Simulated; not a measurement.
# CCSD(T)/def2-SVP run of CHBr3 (bromoform)

Aim: the vertical singlet–triplet gap of CHBr3 (bromoform) at CCSD(T)/def2-SVP, from 2 runs. 

The results are computed with an electronic-structure code.

48 further runs of the same task are left out: 2 that didn't finish, 46 set aside as unsound or not needed. Runs told in other sessions of the task aren't counted.

## 1. The system as given

The species is CHBr3 (5 atoms), meant as a singlet with charge 0. SMILES: `BrC(Br)Br`. The shape is that of a PBE0-D4/def2-TZVP optimisation.

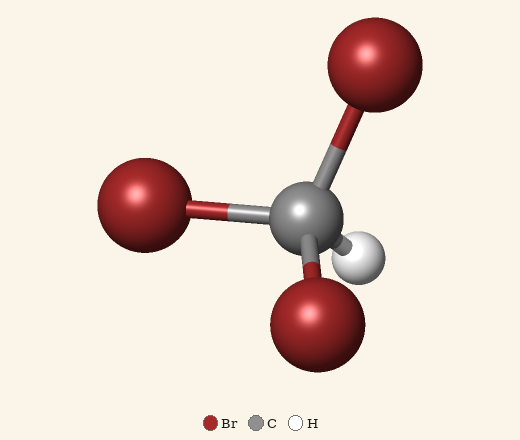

The structure, seen from a chosen angle (bromine red, carbon grey, hydrogen white).

## 2. The energy at CCSD(T)/def2-SVP

run.yaml reads:

```yaml
basis:
  gaussian: {orbitals: def2-SVP}
crystal:
  periodic: [false, false, false]
  atoms:
    - symbol: Br
      position_ang: [-0.678530, 0.301690, 1.738170]
    - symbol: C
      position_ang: [0.069950, 0.097560, -0.020620]
    - symbol: Br
      position_ang: [1.208400, -1.447050, -0.136140]
    - symbol: Br
      position_ang: [-1.291550, 0.082940, -1.377570]
    - symbol: H
      position_ang: [0.691730, 0.964850, -0.203840]
total_charge: 0
correlation: {method: ccsd_t, frozen_orbitals: {Br: 9, C: 1, H: 0}}
accuracy: high
scf: {omitted_lower_state_checks: [cluster_reference, increment]}
```

Command:

```
$ dft run run.yaml --threads 1 --pin off --max-ram 3480MiB --events-out events.jsonl --progress --plain --runs-dir runs
```

The log of the run:

```text
Warning: RAYON_NUM_THREADS=1 ignored (pool sized by the plan → 1); use --threads N
Functional definition: HF
  name "HF"
  exchange = exact_x
  correlation = 0
these checks for a lower state are left out or cut short: cluster_reference, increment
2194 factors; integrals over basis functions are off by at most 4.7e-9 eV
mean field evaluation 1: about -211013.7096 eV, gradient 2.5e1 eV
mean field evaluation 2: about -211013.7909 eV, gradient 2.5e1 eV
mean field evaluation 4: about -211015.8135 eV, gradient 2.3e0 eV
mean field evaluation 8: about -211015.8573 eV, gradient 2.1e-1 eV
mean field evaluation 16: about -211015.8576 eV, gradient 4.0e-8 eV
mean field -211015.85758105 eV, -7754.6897344181 hartree, gradient 4.0e-8 eV, S^2 0.000000; 0 other end points of the search recorded, 0 dependent functions left out
28 core orbitals not correlated: weight in the atoms' cores, before any rotation towards them, 1.000 or more for the frozen orbitals, at most 0.000 for the correlated occupied ones
reference -211015.85758105 eV, -7754.6897344181 hartree; 28, 28 occupied and 59, 59 virtual orbitals, 2194 factors
second order -22.77580431 eV of doubles, -0.00000000 eV of singles
cycle   1  -22.39223975 eV  change    3.8e-1 eV  update   9.3e-2
cycle   2  -22.88778096 eV  change   -5.0e-1 eV  update   2.7e-2
cycle   3  -22.96324022 eV  change   -7.5e-2 eV  update   1.1e-2
cycle   4  -22.95408811 eV  change    9.2e-3 eV  update   2.6e-3
cycle   5  -22.95633313 eV  change   -2.2e-3 eV  update   1.1e-3
cycle   6  -22.95627073 eV  change    6.2e-5 eV  update   2.8e-4
cycle   7  -22.95612600 eV  change    1.4e-4 eV  update   1.2e-4
cycle   8  -22.95606960 eV  change    5.6e-5 eV  update   3.7e-5
cycle   9  -22.95607362 eV  change   -4.0e-6 eV  update   1.3e-5
cycle  10  -22.95606229 eV  change    1.1e-5 eV  update   2.8e-6
cycle  11  -22.95606523 eV  change   -2.9e-6 eV  update   1.0e-6
cycle  12  -22.95606497 eV  change    2.6e-7 eV  update   2.2e-7
cycle  13  -22.95606520 eV  change   -2.2e-7 eV  update   9.5e-8
cycle  14  -22.95606525 eV  change   -5.1e-8 eV  update   4.4e-8
cycle  15  -22.95606526 eV  change   -1.8e-8 eV  update   2.8e-8
cycle  16  -22.95606434 eV  change    9.3e-7 eV  update   1.6e-7
cycle  17  -22.95606431 eV  change    2.8e-8 eV  update   4.2e-8
cycle  18  -22.95606426 eV  change    5.4e-8 eV  update   1.2e-8
cycle  19  -22.95606425 eV  change    4.1e-9 eV  update   4.0e-9
perturbative correction -0.61160505 eV, -0.0224760710 hartree
Total energy: -211039.42525035 eV, -7755.5558302902 hartree
Checks for a lower state left out: cluster_reference, increment
```

Run time: 74 s. Hardware: 1 thread of Arm Neoverse V2, shared host; peak memory 0.8 GiB.

## 3. The triplet

input.yaml reads:

```yaml
basis:
  gaussian: {orbitals: def2-SVP}
crystal:
  periodic: [false, false, false]
  atoms:
    - {symbol: Br, position_ang: [-0.678530, 0.301690, 1.738170]}
    - {symbol: C, position_ang: [0.069950, 0.097560, -0.020620]}
    - {symbol: Br, position_ang: [1.208400, -1.447050, -0.136140]}
    - {symbol: Br, position_ang: [-1.291550, 0.082940, -1.377570]}
    - {symbol: H, position_ang: [0.691730, 0.964850, -0.203840]}
accuracy: high
magnetization: {spin_polarized: true, initial_magnetization: 2}
correlation: {method: ccsd_t, frozen_orbitals: {Br: 9, C: 1, H: 0}}
scf: {omitted_lower_state_checks: [cluster_reference, increment]}
```

Command:

```
$ dft run input.yaml --threads 1 --pin off --max-ram 3480MiB --events-out events.jsonl --progress --plain --runs-dir runs
```

The log of the run:

```text
Warning: RAYON_NUM_THREADS=1 ignored (pool sized by the plan → 1); use --threads N
[... 4 set-up lines as earlier in the session ...]
these checks for a lower state are left out or cut short: cluster_reference, increment
2193 factors; integrals over basis functions are off by at most 4.7e-9 eV
mean field evaluation 1: about -211008.8657 eV, gradient 1.1e1 eV
mean field evaluation 2: about -211008.9622 eV, gradient 1.1e1 eV
mean field evaluation 4: about -211009.8666 eV, gradient 2.1e0 eV
mean field evaluation 8: about -211009.9384 eV, gradient 3.4e-1 eV
mean field evaluation 16: about -211009.9414 eV, gradient 5.6e-3 eV
mean field evaluation 32: about -211009.1746 eV, gradient 8.3e0 eV
mean field evaluation 64: about -211010.8638 eV, gradient 2.8e-1 eV
mean field evaluation 96: about -211010.8409 eV, gradient 3.6e-1 eV
mean field evaluation 128: about -211010.9042 eV, gradient 2.7e-8 eV
mean field evaluation 160: about -211007.2956 eV, gradient 1.4e1 eV
mean field evaluation 192: about -211010.8984 eV, gradient 9.9e-2 eV
mean field evaluation 224: about -211010.9042 eV, gradient 6.4e-2 eV
mean field evaluation 256: about -211009.9414 eV, gradient 6.3e-4 eV
mean field evaluation 288: about -211010.0858 eV, gradient 9.9e-1 eV
mean field -211010.90425062 eV, -7754.5077028822 hartree, gradient 1.0e-7 eV, S^2 2.019074; 18 other end points of the search recorded, 0 dependent functions left out
28 core orbitals not correlated: weight in the atoms' cores, before any rotation towards them, 1.000 or more for the frozen orbitals, at most 0.000 for the correlated occupied ones
reference -211010.90425062 eV, -7754.5077028822 hartree; 29, 27 occupied and 58, 60 virtual orbitals, 2193 factors
second order -22.23520240 eV of doubles, -0.00000000 eV of singles
cycle   1  -21.95892886 eV  change    2.8e-1 eV  update   1.0e-1
cycle   2  -22.47880822 eV  change   -5.2e-1 eV  update   3.4e-2
cycle   3  -22.57521166 eV  change   -9.6e-2 eV  update   2.7e-2
cycle   4  -22.56727298 eV  change    7.9e-3 eV  update   1.8e-2
cycle   5  -22.58523659 eV  change   -1.8e-2 eV  update   1.4e-2
cycle   6  -22.59579567 eV  change   -1.1e-2 eV  update   7.4e-3
cycle   7  -22.59892376 eV  change   -3.1e-3 eV  update   4.6e-3
cycle   8  -22.60239075 eV  change   -3.5e-3 eV  update   2.4e-3
cycle   9  -22.60304447 eV  change   -6.5e-4 eV  update   1.3e-3
cycle  10  -22.60296928 eV  change    7.5e-5 eV  update   7.7e-4
cycle  11  -22.60332946 eV  change   -3.6e-4 eV  update   6.3e-4
cycle  12  -22.60328689 eV  change    4.3e-5 eV  update   4.6e-4
cycle  13  -22.60345180 eV  change   -1.6e-4 eV  update   2.5e-4
cycle  14  -22.60336481 eV  change    8.7e-5 eV  update   1.0e-4
cycle  15  -22.60329694 eV  change    6.8e-5 eV  update   4.2e-5
cycle  16  -22.60331261 eV  change   -1.6e-5 eV  update   1.7e-5
cycle  17  -22.60330884 eV  change    3.8e-6 eV  update   8.8e-6
cycle  18  -22.60331624 eV  change   -7.4e-6 eV  update   5.5e-6
cycle  19  -22.60331596 eV  change    2.8e-7 eV  update   3.3e-6
cycle  20  -22.60331314 eV  change    2.8e-6 eV  update   2.1e-6
cycle  21  -22.60331271 eV  change    4.4e-7 eV  update   1.0e-6
cycle  22  -22.60331213 eV  change    5.7e-7 eV  update   5.9e-7
cycle  23  -22.60331201 eV  change    1.2e-7 eV  update   3.5e-7
cycle  24  -22.60331197 eV  change    4.0e-8 eV  update   2.0e-7
cycle  25  -22.60331188 eV  change    9.1e-8 eV  update   1.5e-7
cycle  26  -22.60331185 eV  change    3.1e-8 eV  update   1.4e-7
cycle  27  -22.60331174 eV  change    1.1e-7 eV  update   1.7e-7
cycle  28  -22.60331170 eV  change    3.9e-8 eV  update   1.4e-7
cycle  29  -22.60331168 eV  change    1.9e-8 eV  update   1.3e-7
cycle  30  -22.60331164 eV  change    4.4e-8 eV  update   1.2e-7
cycle  31  -22.60331164 eV  change  -7.6e-10 eV  update   1.1e-7
cycle  32  -22.60331157 eV  change    6.7e-8 eV  update   9.7e-8
cycle  33  -22.60331158 eV  change   -9.7e-9 eV  update   6.7e-8
cycle  34  -22.60331163 eV  change   -4.9e-8 eV  update   4.1e-8
cycle  35  -22.60331166 eV  change   -3.0e-8 eV  update   1.8e-8
cycle  36  -22.60331168 eV  change   -2.2e-8 eV  update   1.0e-8
cycle  37  -22.60331168 eV  change  -8.6e-10 eV  update   4.4e-9
perturbative correction -0.64856547 eV, -0.0238343415 hartree
Total energy: -211034.15612777 eV, -7755.3621936070 hartree
Checks for a lower state left out: cluster_reference, increment
```

It took 9.3 min on 1 thread of Arm Neoverse V2, shared host; peak memory 1.9 GiB.

## 4. Results

Level: CCSD(T)/def2-SVP, 28 core orbitals frozen.

| quantity | value |
| --- | --- |
| singlet: total energy | -7755.55583 Eh |
| singlet: correlation energy (28 core orbitals frozen) | -866.1 mEh |
| singlet: (T) correction | -22.48 mEh |
| singlet: T1 diagnostic | 0.007 |
| triplet: total energy | -7755.36219 Eh |
| triplet: correlation energy (28 core orbitals frozen) | -854.5 mEh |
| triplet: (T) correction | -23.83 mEh |
| triplet: ⟨S²⟩ of the reference determinant | 2.019 |
| triplet: T1 diagnostic | 0.022 |
| vertical energy of the triplet above the singlet | 5.269 eV |

**Reading.** At this shape the triplet lies 5.27 eV (122 kcal/mol) above the singlet. The triples (singlet) make up 2.6 % of the correlation energy. The triples (triplet) make up 2.8 % of the correlation energy.
